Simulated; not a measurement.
# Screened interactions in MoBr2 (1T sheet)

Wanted: the parameters of a Hubbard-Kanamori model for MoBr2 (1T sheet).

Program: an electronic-structure code. Level of theory: non-magnetic PBEsol, then constrained RPA, plane waves, PAW. Results are calculated unless marked as measured.

**1. Set-up**

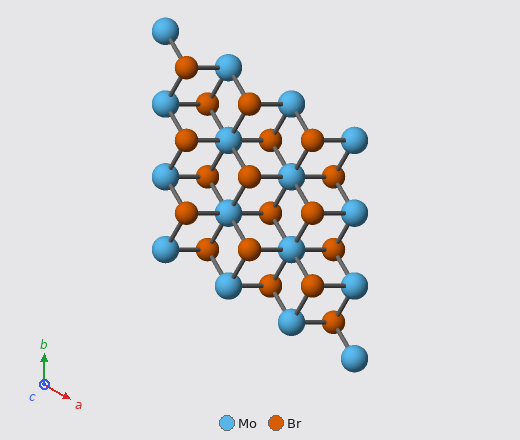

The starting structure, seen from above (molybdenum blue, bromine orange). 3×3×1 cells are drawn. Some periodic images of atoms are drawn too.

The cell holds 3 atoms: 1 Mo and 2 Br. Cell: a = 3.298 Å, b = 3.298 Å, c = 30.253 Å, α = 90.0°, β = 90.0°, γ = 120.0°. Vacuum lies along c.

The structure was relaxed with PBEsol. The structure was generated from a model, not taken from a measurement. The runs that relaxed it are not among those shown. The program's search for lower electronic states was switched off, so nothing shows that the state found is the lowest. The default PAW set here is soft_2. Its files were made with PBE. The Coulomb interaction is cut off across the vacuum.

**2. PBEsol bands and orbital weights**

This step: DFT, PBEsol, plane waves, PAW.

Contents of input.yaml:

```yaml
crystal:
  lattice:
    - [0.0, 2.33236136, 2.33236136]
    - [2.33236136, -2.33236136, 0.0]
    - [17.46662, 17.46662, -17.46662]
  atoms:
    - { symbol: Mo, position: [0.0, 0.0, 0.3177617107] }
    - { symbol: Br, position: [0.3333333333, 0.6666666667, 0.3760534074] }
    - { symbol: Br, position: [0.6666666667, 0.3333333333, 0.259470014] }
  periodic: [true, true, false]
kpoints:
  mp_grid: { grid: [12, 12, 1] }
  band_path:
    path:
      - [0.0, 0.0, 0.0]
      - [0.5, 0.0, 0.0]
      - [0.33333333, 0.33333333, 0.0]
      - [0.0, 0.0, 0.0]
    npoints: 10
hamiltonian:
  xc: pbesol
scf:
  occupations: { method: gaussian, width: 0.08 }
  n_extra_bands: 19
  max_iter: 150
  lower_state_search: "off"
output:
  eigenvalues: true
  forces: true
  stress: true
  fatbands: true
  write_density: true
  write_potential: true
  elf: true
  volumetric_format: npy
```

Run with:

```sh
$ dft run input.yaml --threads 4 --pin off --max-ram 14745MiB --backend cpu --events-out ev --progress --plain --runs-dir out
```

Numbers of over 12 decimals in the logs are rounded to 6 here.

What it wrote:

```text
scf.n_extra_bands = 19 over 14 filled bands (N_el = 28.0): the run solves 33 bands
Engine: dft, aarch64-unknown-linux-gnu
Pseudopotentials: kind: paw
Pseudopotential: Mo, paw, valence charge 14, recommended cutoff 420 eV (normal), Mo.paw
Pseudopotential: Br, paw, valence charge 7, recommended cutoff 420 eV (normal), Br.paw
Functional definition: PBEsol
  exchange = pbesol_x
  correlation = pbesol_c
Crystal: 3 atoms, lattice volume = 285.050 Å³
Basis set: ecut = 420 eV, 5693 PW (Γ), exchange–correlation on 48×48×432 points (8 copies of the dense FFT grid, shifted against one another)
Bands: 33, of which v1, the nominal top of the filled ones, is band 14 counted from 1 (13 counted from 0)
Symmetry: 12 space group operations
Space group: P-3m1 (ITA 164), of the structure as read, at distance tolerance 6.6e-5 Å
k-points: 19 of 144
Non-local potential: Mo, projectors of the file, l = 0: 3, l = 1: 2, l = 2: 2, l = 3: 1
Non-local potential: Br, projectors of the file, l = 0: 2, l = 1: 2, l = 2: 2
PAW form: soft (Blöchl's): semilocal exchange-correlation on the pseudo side does not see the compensation charge
PAW frozen core: Mo, regenerated for the run's functional, and the local potential with it (the file was generated under x = pbe(κ = 0.804, μ = 0.219515), c = pbe(β = 0.066725))
PAW frozen core: Br, regenerated for the run's functional, and the local potential with it (the file was generated under x = pbe(κ = 0.804, μ = 0.219515), c = pbe(β = 0.066725))
PAW one-centre angular grid: Mo, 590 points (default); XC on 64 Gauss nodes
PAW one-centre angular grid: Br, 110 points (default); XC on 64 Gauss nodes
Initial density: superposition of atomic densities (neutral atoms: chi_scale 0, normalization atom), corrected by the library's trained network
Initial wavefunctions: pseudopotential atomic-orbital guess
Functional: x = pbesol(κ = 0.804, μ = 0.123457), c = pbesol(β = 0.046)
SCF iter   1: F=—  HF=-10370.864594 eV  |F-HF|=—  |Δ(HF+E_count)|=         —  Δρ=2.51e-3  dr2=4.94e-2  ethr=1.77e-3  ⟨swp⟩=13.3  Hψ=5621  notcnv=0  defer=156
preconditioner: auto → LDOS  [insulator: Δε(μ)=0.395 eV  Ē_g=13.909 eV  σ=0.080 eV  W_gap=0.59  n_scr=16 (ndim 8)  ℏωp=9.8 eV  f_vac=0.749  D(μ)=2.70/eV (n_scr^D=12)  ε∞_Penn≈1.5  β→1.0]
SCF iter   2: F=—  HF=-10370.859620 eV  |F-HF|=—  |Δ(HF+E_count)|=   4.97e-3  Δρ=1.57e-3  dr2=5.07e-3  ethr=1.76e-4  ⟨swp⟩=3.2  Hψ=1250  notcnv=0  defer=241
SCF iter   3: F=—  HF=-10370.858718 eV  |F-HF|=—  |Δ(HF+E_count)|=   9.03e-4  Δρ=6.33e-4  dr2=1.43e-3  ethr=1.81e-5  ⟨swp⟩=3.1  Hψ=936  notcnv=0  defer=241
SCF iter   4: F=—  HF=-10370.858361 eV  |F-HF|=—  |Δ(HF+E_count)|=   3.57e-4  Δρ=2.35e-4  dr2=1.87e-4  ethr=5.12e-6  ⟨swp⟩=2.7  Hψ=635  notcnv=0  defer=241
SCF iter   5: F=—  HF=-10370.858332 eV  |F-HF|=—  |Δ(HF+E_count)|=   2.96e-5  Δρ=3.68e-5  dr2=1.37e-5  ethr=6.66e-7  ⟨swp⟩=2.6  Hψ=718  notcnv=0  defer=241
SCF iter   6: F=—  HF=-10370.858313 eV  |F-HF|=—  |Δ(HF+E_count)|=   1.85e-5  Δρ=1.05e-5  dr2=5.47e-7  ethr=4.90e-8  ⟨swp⟩=2.8  Hψ=885  notcnv=0  defer=241
SCF iter   7: F=-10370.858313 eV  HF=-10370.858313 eV  |F-HF|=2.72e-8  |Δ(HF+E_count)|=   3.19e-7  Δρ=2.03e-6  dr2=7.88e-9  ethr=3.57e-10  ⟨swp⟩=34.2  Hψ=8660  notcnv=0
SCF 1 converged in 7 iterations: F = -10370.858313 eV  dr2 = 7.88e-9
  greatest PAW one-centre occupation: 0.999 electrons in one spin orbital (limit 2), on the Mo atom at site 0 (counted from 0), in its partial waves of l = 0
NSCF: frozen V_eff on 31 k-points
WARN: The input density's exchange-correlation potential varies sharply where the density is thin. Do not read a vacuum level from v_tot or v_xc, or from such a field of the output density. On a cell that repeats whose density bears no net charge and no dipole along the vacuum's axis use v_es (v_loc + v_h of the components); under efield.dipole_correction with no amplitude use v_es + v_field, which holds any external [...]
SCF converged after 7 iterations
Free energy (F): -10370.858313 eV
Harris-Foulkes:  -10370.858313 eV  (|F-HF|=2.72e-8)
Internal energy: -10370.849711 eV  (E = F + TS)
E sigma→0 (E₀):  -10370.854012 eV
Entropy (-TS):   -0.008602 eV (-2.867 meV/atom)
Fermi energy:    -3.663001 eV
--- Per-component energies (eV) ---
  E_band       = -580.440102
  E_kinetic    = 710.491111
  E_local      = -46727.236142  (includes V_loc(G=0)·N_el)
  E_nonlocal   = 288.014998
  E_hartree    = 22876.740181
  E_xc         = -705.222711
  E_vxc        = -435.984282  (∫ρ·V_xc dr)
  E_paw        = -7550.385536  (= ΣΔE_a)
  E_vpaw       = -169.202295  (= ΣTr[D̂ρ^β])
  E_aug_tail   = 0.000025  (compensation charges beyond the density's cutoff)
  E_ewald      = 20736.354523
  E_core_change = 0.393840  (= ΣΔE_core)
  E_smearing   = -0.008602  (= −TS)
  E_closure    = -0.000000  (closes the sum)
  Σ components = -10370.858313   (vs F -10370.858313, Δ=0.00e0)
--- Forces (eV/Å), atoms counted from 1 ---
  atom   1  Mo     0.00000000     0.00000000     0.00000000
  atom   2  Br    -0.00368174    -0.00368174     0.00368174
  atom   3  Br     0.00368174     0.00368174    -0.00368174
  max |Σ_I F_I| component: 4.77e-18 eV/Å
--- 2D stress c σ (N/m, compression-positive) ---
       -0.174123       0.087061      -0.087061
        0.087061      -0.174123      -0.087061
       -0.087061      -0.087061      -0.174123
  P = ½ c Tr σ = -0.2612 N/m
--- Band table (eV; the first three rows and the last of 19) ---
  k-point 0: bands = [... 10 lower, -6.1734, -6.1734, -5.7695, -4.6718, -4.6718, -2.5406, -2.5406, -1.0972 (-1.0974°), ... 15 higher]
  k-point 1: bands = [... 10 lower, -6.8855, -6.4002, -5.6260, -4.6153, -4.4589, -2.7810, -2.5388, -0.8189 (-0.8193°), ... 15 higher]
  k-point 2: bands = [... 10 lower, -7.9953, -6.7968, -5.5927, -4.5422, -4.0662, -3.0042, -2.4983, -0.2616 (-0.2624°), ... 15 higher]
  k-point 18: bands = [... 10 lower, -9.2105, -9.2105, -4.1598, -4.1598, -3.2957, -2.0381, -2.0381, 1.1662, ... 15 higher]
  ° read free of the cell's end (the report's vacuum.weakly_bound_levels)
  °? not known for the slab's own: over its row's bound_up_to_ev there, or no deeper under its free states than its continued_xc_part_ev in size
```

Run time: 7.6 s. Hardware: 4 threads of Arm Neoverse V1, shared host; peak memory 0.67 GiB.

In the SCF lines HF is the Harris–Foulkes energy and dr2 the Hartree energy of the density residual, in eV; the loop may stop once dr2 is under the threshold and the program's other checks hold. Hψ counts applications of the Hamiltonian.

Electronic bands along the path, in eV, zero at the Fermi level:

| point | band 11 | band 12 | band 13 | band 14 | band 15 | band 16 | band 17 | band 18 |
| --- | --- | --- | --- | --- | --- | --- | --- | --- |
| Γ | -2.51 | -2.51 | -2.11 | -1.01 | -1.01 | 1.12 | 1.12 | 2.57 |
| M | -4.98 | -3.72 | -2.80 | 0.83 | 0.98 | 1.45 | 2.29 | 3.38 |
| K | -5.55 | -5.55 | -0.50 | -0.50 | 0.37 | 1.62 | 1.62 | 4.83 |
| Γ | -2.51 | -2.51 | -2.11 | -1.01 | -1.01 | 1.12 | 1.12 | 2.57 |

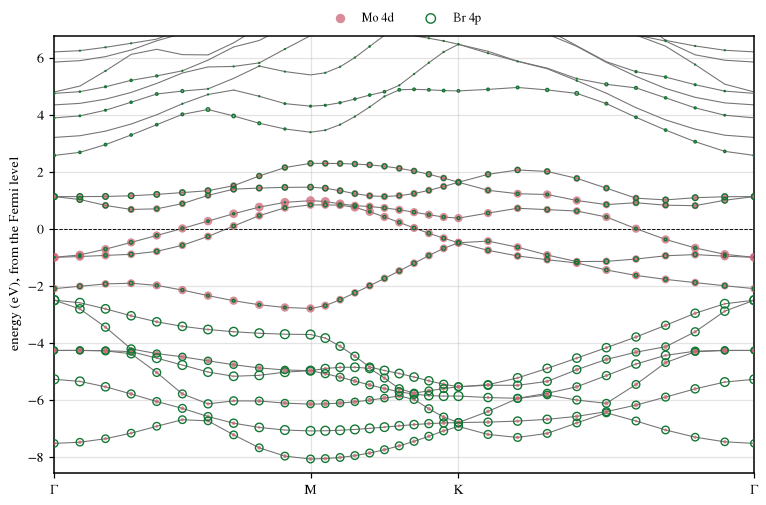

Electronic bands along the path; dots are coloured as in the legend, and their area grows with the weight.

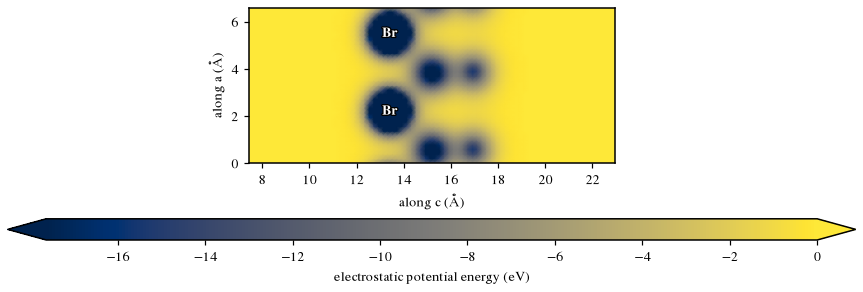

Electrostatic potential energy in the ca plane at fractional y = 0.333, with atoms of Br within 0.2 Å of it. With pseudopotentials it is smooth inside the atoms' cores, unlike the true potential. The far vacuum is left out of the map.

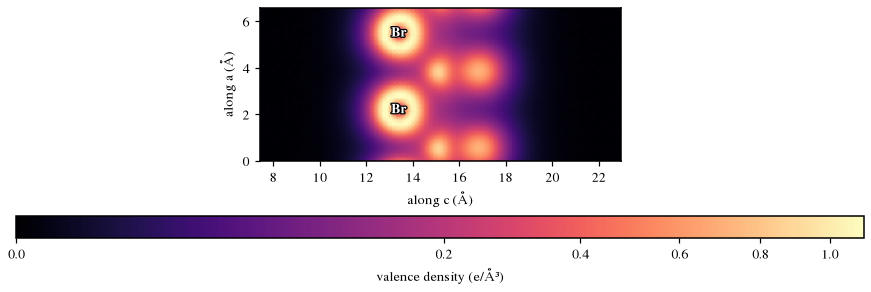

Valence density in the ca plane at fractional y = 0.333, with atoms of Br within 0.2 Å of it. It is the smooth field of the valence electrons, not physical close to the nuclei. The colour scale is stretched toward low values. The far vacuum is left out of the map.

**3. Constrained RPA: Mo t2g, bands v2 to c1, 6×6×1 mesh, medium accuracy**

Constrained RPA screens the interaction with every transition except those inside the target bands, which a later many-body model would treat itself.

This step: constrained RPA on PBEsol, plane waves, PAW.

input.yaml, the sections that differ from step 2:

```yaml
kpoints:
  mp_grid: { grid: [12, 12, 1] }
output:
  crpa:
    kmesh: [6, 6, 1]
    target_bands: [v2, c1]
    projections: [{ species: Mo, l: d, shell: 4, orbitals: [dxz, dyz, dxy] }]
  local_orbitals:
    kmesh: [12, 12, 1]
    orbitals: [{ species: Mo, l: d, shell: 4, orbitals: [dxz, dyz, dxy] }]
    window: { bands: [v2, c1] }
    seedname: lo
# crystal, hamiltonian, scf: as in step 2
```

What it wrote:

```text
[...]
Crystal: 3 atoms, lattice volume = 285.050 Å³
Basis set: ecut = 420 eV, 5693 PW (Γ)
Bands: 33, of which v1, the nominal top of the filled ones, is band 14 counted from 1 (13 counted from 0)
Symmetry: 12 space group operations
[...]
k-points: 19 of 144
[...]
SCF iter   1: F=—  HF=-10370.864673 eV  |F-HF|=—  |Δ(HF+E_count)|=         —  Δρ=2.51e-3  dr2=4.94e-2  ethr=1.77e-3  ⟨swp⟩=13.3  Hψ=5621  notcnv=0  defer=156
[...]
SCF iter   7: F=-10370.858339 eV  HF=-10370.858339 eV  |F-HF|=1.06e-8  |Δ(HF+E_count)|=   3.08e-7  Δρ=1.94e-6  dr2=8.08e-9  ethr=3.57e-10  ⟨swp⟩=21.7  Hψ=5835  notcnv=0
SCF 1 converged in 7 iterations: F = -10370.858339 eV  dr2 = 8.08e-9
[...]
NSCF: frozen V_eff on 22 k-points
[...]
cRPA screening: q 1/36
cRPA screening: q 2/36
cRPA screening: q 8/36 (q-point 3)
cRPA screening: q 14/36 (q-point 4)
cRPA screening: q 17/36 (q-point 8)
cRPA screening: q 23/36 (q-point 9)
cRPA screening: q 35/36 (q-point 15)
SCF converged after 7 iterations
Free energy (F): -10370.858339 eV
[...]
Internal energy: -10370.849737 eV  (E = F + TS)
E sigma→0 (E₀):  -10370.854038 eV
Entropy (-TS):   -0.008602 eV (-2.867 meV/atom)
Fermi energy:    -3.663074 eV
[...]
--- Band table (eV; the first three rows and the last of 19) ---
  k-point 0: bands = [... 10 lower, -6.1735, -6.1735, -5.7696, -4.6719, -4.6719, -2.5407, -2.5407, -1.0973, ... 15 higher]
  k-point 1: bands = [... 10 lower, -6.8856, -6.4003, -5.6261, -4.6154, -4.4590, -2.7810, -2.5389, -0.8190, ... 15 higher]
  k-point 2: bands = [... 10 lower, -7.9954, -6.7969, -5.5928, -4.5423, -4.0663, -3.0043, -2.4984, -0.2617, ... 15 higher]
  k-point 18: bands = [... 10 lower, -9.2106, -9.2106, -4.1598, -4.1598, -3.2958, -2.0381, -2.0381, 1.1661, ... 15 higher]
  the weakly bound empty levels are not read free of the cell's end (no_gap_told)
--- cRPA (band scheme, projected local orbitals): target bands 13..15 (1-based), 3 Wannier function(s), 6×6×1 mesh, 30 bands' worth read of 35 solved, ecut_chi 136.0 eV, v(q+G=0) probe_charge, pair densities all_electron ---
  χ-basis size per q: N_G = 1015..1053
  window electrons = 4.0000, filled by tetrahedron_uncorrected; constrained ε̄⁻¹(q = 0, 0) head = 0.559538; min gauge Gram eig = 0.4437
  Kanamori averages over each shell's own Wannier functions (sites counted from 0, functions from 1):
    Site 0, 4D, 3 of 5 d orbitals (Wannier functions 1, 2, 3; wannier90's mr 2, 3, 5):
      screened: U = 2.3699 eV, U' = 1.8693 eV, J = 0.2285 eV
      screened, to within: U = 4.6e-3 eV, U' = 4.6e-3 eV, J = 4.1e-4 eV
      bare: V = 9.9267 eV, V' = 9.1791 eV, J = 0.3474 eV
  Hermiticity witness max|P − P†| over intra, direct and exchange elements: 1.15e-14 eV (screened), 2.82e-17 eV (bare)
  Reality witness max|Im| over intra, direct and exchange elements: 1.04e-16 eV (screened), 8.12e-17 eV (bare)
```

It took 70 s on 4 threads; peak memory 1.7 GiB; 4.4 min of CPU time.

This step gave:

- U: 2.370 eV
- U prime (inter-orbital): 1.869 eV
- J: 0.2285 eV
- bare V: 9.927 eV
- bare J: 0.3474 eV
- stated bound on U: 0.004583 eV
- U over bare V: 0.2387
- electrons in the window: 4.000
- head of the constrained inverse dielectric matrix: 0.5595
- least eigenvalue of the projection's overlap: 0.4437
- target functions: 3
- bands in the sums: 30
- r.m.s. miss of the model bands: 0.005009 eV
- width of the target bands: 3.781 eV
- weight of the projected orbitals in the window: 0.8227

On the Mo t2g shell, screening brings the on-site interaction from 9.9 eV down to U = 2.37 eV.

Kanamori averages over each shell's functions. Crpa shells, by row:

| site | element | shell | orbitals | U (eV) | U' (eV) | J (eV) | bare V (eV) | bare V' (eV) | bare J (eV) | bound on U (eV) |
| --- | --- | --- | --- | --- | --- | --- | --- | --- | --- | --- |
| 1 | Mo | 4D | 3 | 2.37 | 1.869 | 0.2285 | 9.927 | 9.179 | 0.3474 | 0.004583 |

Density-density elements U_iijj, eV. U matrix, by row:

| orbital | Mo1 dxz | Mo1 dyz | Mo1 dxy |
| --- | --- | --- | --- |
| Mo1 dxz | 2.37 | 1.869 | 1.869 |
| Mo1 dyz | 1.869 | 2.37 | 1.869 |
| Mo1 dxy | 1.869 | 1.869 | 2.37 |

Exchange elements U_ijji, eV. J matrix, by row:

| orbital | Mo1 dxz | Mo1 dyz | Mo1 dxy |
| --- | --- | --- | --- |
| Mo1 dxz | - | 0.229 | 0.229 |
| Mo1 dyz | 0.229 | - | 0.229 |
| Mo1 dxy | 0.229 | 0.229 | - |

Projected local orbitals of the target window. Electronic bands along the path, in eV, zero at the Fermi level; # counts the bands kept:

| point | #1 | #2 | #3 |
| --- | --- | --- | --- |
| Γ | -2.11 | -1.01 | -1.01 |
| M | -2.80 | 0.83 | 0.98 |
| K | -0.50 | -0.50 | 0.37 |
| Γ | -2.11 | -1.01 | -1.01 |

The same for Kohn-Sham, solved directly:

| point | #1 | #2 | #3 |
| --- | --- | --- | --- |
| Γ | -2.11 | -1.01 | -1.01 |
| M | -2.80 | 0.83 | 0.98 |
| K | -0.50 | -0.50 | 0.37 |
| Γ | -2.11 | -1.01 | -1.01 |

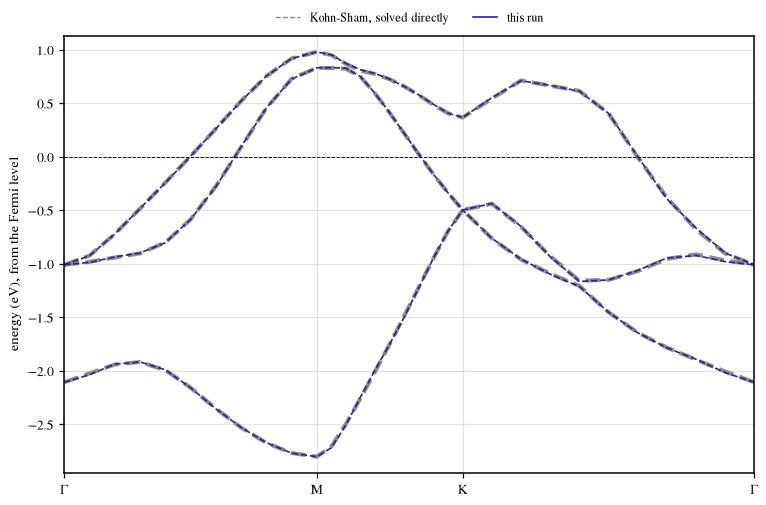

Electronic bands along the path; dashed: Kohn-Sham, solved directly.

Onsite levels, by row:

| orbital | level less Fermi level (eV) |
| --- | --- |
| Mo1 dxz | -0.5917 |
| Mo1 dyz | -0.5917 |
| Mo1 dxy | -0.5917 |

Largest distinct elements between sites. Hoppings, by row:

| from | to | cell | distance (Å) | t (eV) |
| --- | --- | --- | --- | --- |
| Mo1 dxy | Mo1 dxy | 0 -1 0 | 3.298 | -0.6991 |
| Mo1 dxz | Mo1 dxz | 0 -1 0 | 3.298 | 0.1589 |
| Mo1 dyz | Mo1 dxy | 1 1 0 | 3.298 | 0.0952 |
| Mo1 dxy | Mo1 dxz | 0 -1 0 | 3.298 | 0.0564 |
| Mo1 dxz | Mo1 dxz | 3 3 0 | 9.895 | -0.0293 |
| Mo1 dxy | Mo1 dxz | 1 -1 0 | 5.713 | -0.026 |
| Mo1 dyz | Mo1 dxy | -2 -2 0 | 6.597 | 0.0158 |
| Mo1 dxz | Mo1 dxz | 4 4 0 | 13.19 | -0.0156 |
| Mo1 dyz | Mo1 dyz | -3 -2 0 | 8.727 | -0.0125 |
| Mo1 dyz | Mo1 dyz | 0 2 0 | 6.597 | 0.0117 |
| Mo1 dxy | Mo1 dxz | -2 -3 0 | 8.727 | 0.0111 |
| Mo1 dxy | Mo1 dxy | 4 2 0 | 11.43 | -0.0108 |

(Part 1 of 3 ends here.)

[Paths, hosts, dates, memory and timing lines, banners, echoed tables and standing remarks are left out of the program output.]

[Logs are printed without paths, hosts, clocks, repeated set-up lines and the standing remarks that a program may print on its own settings, such as how far it seeks lower states.]

[Runs of the session that timed out or met a known fault of the program may be left out.]

[Hosts, paths, dates, database ids (printed as entryN), source tags and the programs' standing remarks are cut or masked in the printed files.]
